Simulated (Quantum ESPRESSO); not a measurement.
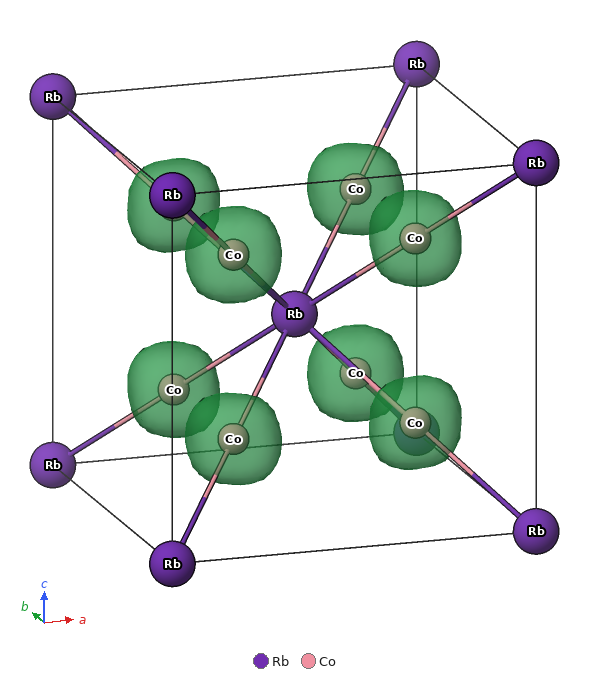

RbCo4. Isosurface of the magnetisation density (up minus down) at +0.2 e/Å³ (green), seen slightly off an axis. Sticks mark near contacts.

Space group Im-3m; a generated structure, not necessarily the stable one; computed pressure about −3 GPa in this cell; spin-polarised.

Computed with Kohn-Sham DFT of a periodic cell, PBE, SSSP 1.3 efficiency PBE (Quantum ESPRESSO 7.5).

The density is the valence pseudo-density of a pseudopotential calculation; it isn't the true density close to the nuclei.

```cif
data_structure
_symmetry_space_group_name_H-M 'P 1'
_symmetry_Int_Tables_number 1
_cell_length_a 5.8293
_cell_length_b 5.8293
_cell_length_c 5.8293
_cell_angle_alpha 90.000
_cell_angle_beta 90.000
_cell_angle_gamma 90.000
_cell_volume 198.09
loop_
_atom_site_label
_atom_site_type_symbol
_atom_site_fract_x
_atom_site_fract_y
_atom_site_fract_z
_atom_site_occupancy
Rb1 Rb 0.00000 0.00000 0.00000 1
Rb2 Rb 0.50000 0.50000 0.50000 1
Co1 Co 0.25000 0.25000 0.25000 1
Co2 Co 0.75000 0.75000 0.75000 1
Co3 Co 0.25000 0.25000 0.75000 1
Co4 Co 0.75000 0.75000 0.25000 1
Co5 Co 0.25000 0.75000 0.25000 1
Co6 Co 0.75000 0.25000 0.75000 1
Co7 Co 0.75000 0.25000 0.25000 1
Co8 Co 0.25000 0.75000 0.75000 1
```

Q: Describe the spin distribution.

A: The largest spin moments sit on Co: +1.8 μB (×8) in one cell of 10 atoms: parallel main moments (a ferromagnetic arrangement) in this solution. The cell of the calculation (5 atoms) carries 7.0 μB of net spin moment.

Run time: the PBE single point behind this (5 atoms in its input) took 3.6 min of wall time on one thread of Intel Xeon 6975P-C (Granite Rapids). The host was shared, so the time is rough.
